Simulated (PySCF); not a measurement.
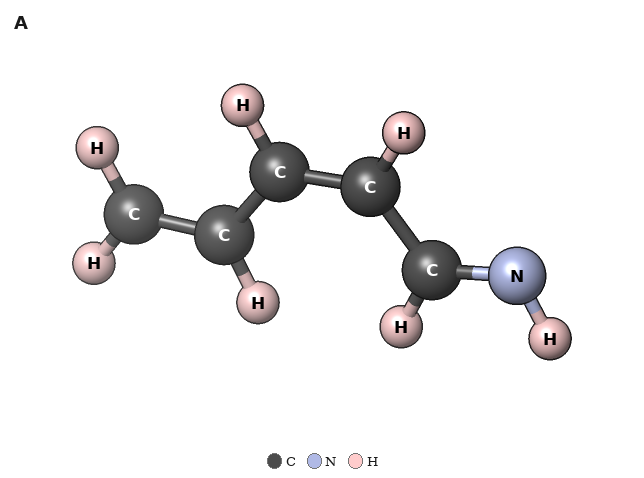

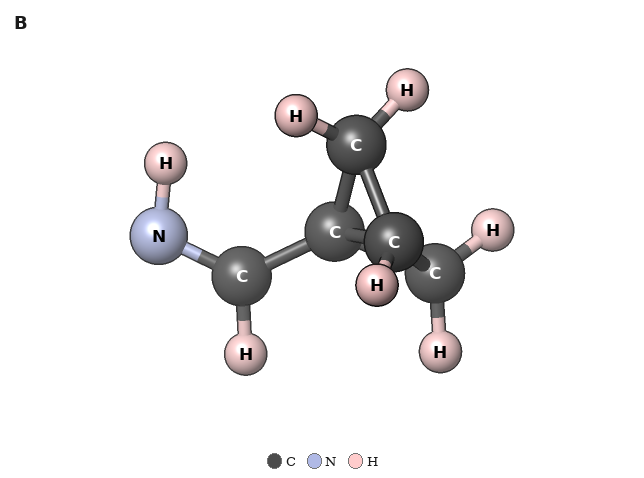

2 stationary structures of one formula. Geometries: PBE0-D3(BJ)/def2-SVP. Electronic energies: PBE0-D3(BJ)/def2-SVP (PySCF 2.14.0), without zero-point energy. No frequency run is at hand to confirm each as a minimum. Each is one conformer, not always the lowest.

Rank them by energy, lowest first.

A is lowest; B lies 0.693 eV above it. A is `[H]/N=C/C=C\C=C`, B is `[H]/N=C\[C@]12C[C@H]1C2`.

Time and hardware: of two timed runs behind this (PBE0-D3(BJ)/def2-SVP geometry optimisation), the shorter needed 41 s of wall time and the longer 53 s, on one thread of Arm Neoverse V1 (where recorded). Some shared hosts.
